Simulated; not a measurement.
**C₂H₂ClFO: reading failed and doubtful runs**

Aim: try 2 inputs for C₂H₂ClFO as typed, read how each ends, and find what has to change.

Computed with an electronic-structure code, Gaussian basis. Level: the settings change from run to run.

## 1. The geometry

The structure was relaxed beforehand with PBE0-D4 in a triple-zeta def2 set.

SMILES `F[C@H]1O[C@@H]1Cl`, 7 atoms, charge 0, spin multiplicity 1.

Atoms are counted from 1 here; the program's logs count them from 0.

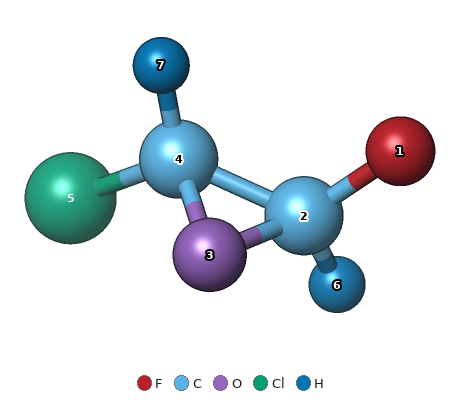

The structure; colours as in the key; atoms are numbered from 1 in the order of the file.

## 2. Input 1

in.yaml

```yaml
crystal:
  periodic: [false, false, false]
  atoms:
    - {symbol: F, position_ang: [-1.475660, -0.214173, 1.100206]}
    - {symbol: C, position_ang: [-0.374335, 0.322780, 0.549621]}
    - {symbol: O, position_ang: [0.805373, -0.367902, 0.789753]}
    - {symbol: C, position_ang: [0.301716, -0.373911, -0.525423]}
    - {symbol: Cl, position_ang: [1.217024, 0.490419, -1.732887]}
    - {symbol: H, position_ang: [-0.349905, 1.402737, 0.662194]}
    - {symbol: h, position_ang: [-0.063014, -1.328050, -0.889063]}
basis:
  gaussian: {orbitals: "6-31G*"}
hamiltonian: {xc: {name: HSE06}, dispersion: d3bj, pseudopotentials: {relativity: scalar}}
```

Run with:

```bash
$ dft run in.yaml --threads 2 --pin off --events-out ev --progress --plain --max-ram 4352MiB
```

The log of the run:

```text
Error: YAML parse error: error: line 10 column 16: `h` is not an element symbol (H … Og, case-exact)
  --> <input>:10:16
   |
 8 |     - {symbol: Cl, position_ang: [1.217024, 0.490419, -1.732887]}
 9 |     - {symbol: H, position_ang: [-0.349905, 1.402737, 0.662194]}
10 |     - {symbol: h, position_ang: [-0.063014, -1.328050, -0.889063]}
   |                ^ `h` is not an element symbol (H … Og, case-exact)
11 | basis:
12 |   gaussian: {orbitals: "6-31G*"}
   |
```

Wall time 0.05 s (2 threads of Intel Xeon Platinum 8375C at 2.90GHz, shared host).

Diagnosis: The program refused the input. An element symbol is wrong. Fix: correct the symbol.

## 3. Input 2

in.yaml

```yaml
crystal:
  periodic: [false, false, false]
  atoms:
    - {symbol: F, position_ang: [-1.478457, -0.242803, 1.134281]}
    - {symbol: C, position_ang: [-0.527740, 0.558593, 0.704272]}
    - {symbol: O, position_ang: [0.778530, -0.515298, 0.488660]}
    - {symbol: C, position_ang: [0.201598, -0.499862, -0.511513]}
    - {symbol: Cl, position_ang: [1.407950, 0.707081, -1.857436]}
    - {symbol: H, position_ang: [-0.425864, 1.535905, 0.483435]}
    - {symbol: H, position_ang: [-0.240456, -1.504347, -0.822322]}
basis:
  gaussian: {orbitals: aug-pcseg-2}
hamiltonian: {xc: {name: PBE}, dispersion: d3bj}
smearing: {width: 0.1}
output: {forces: true}
```

Same command.

The log of the run:

```text
Error: YAML parse error: error: line 14 column 1: unknown field `smearing`, expected one of crystal, accuracy, basis, kpoints, hamiltonian, magnetization, projection, total_charge, correlation, batch, efield, external_charges, scf, relax, neb, saddle, md, ramp, phonons, dielectric, real_time, elastic, magnetic_configurations, gw, evaluate, workflow, output, checkpoint, execution
  --> <input>:14:1
   |
12 |   gaussian: {orbitals: aug-pcseg-2}
13 | hamiltonian: {xc: {name: PBE}, dispersion: d3bj}
14 | smearing: {width: 0.1}
   | ^ unknown field `smearing`, expected one of crystal, accuracy, basis, kpoints, hamiltonian, magnetization, projection, total_charge, correlation, batch, efield, external_charges, scf, relax, neb, saddle, md, ramp, phonons, dielectric, real_time, elastic, magnetic_configurations, gw, evaluate, workflow, output, checkpoint, execution
15 | output: {forces: true}
   |
```

It took 0.05 s on 2 threads of Intel Xeon Platinum 8375C at 2.90GHz, shared host.

What is wrong: The program refused the input. The input holds a key that doesn't belong there. Its coordinates are also moved off the relaxed structure. Fix: remove the key, or spell it as the input reference has it.

## 4. How the tries ended

```csv
input,level,ended,cause,time
1,HSE06/6-31G*,refused,an element symbol is wrong,0.05 s
2,PBE/aug-pcseg-2,refused,the input holds a key that doesn't belong there,0.05 s
```

2 refused. A refusal costs next to no computing time.
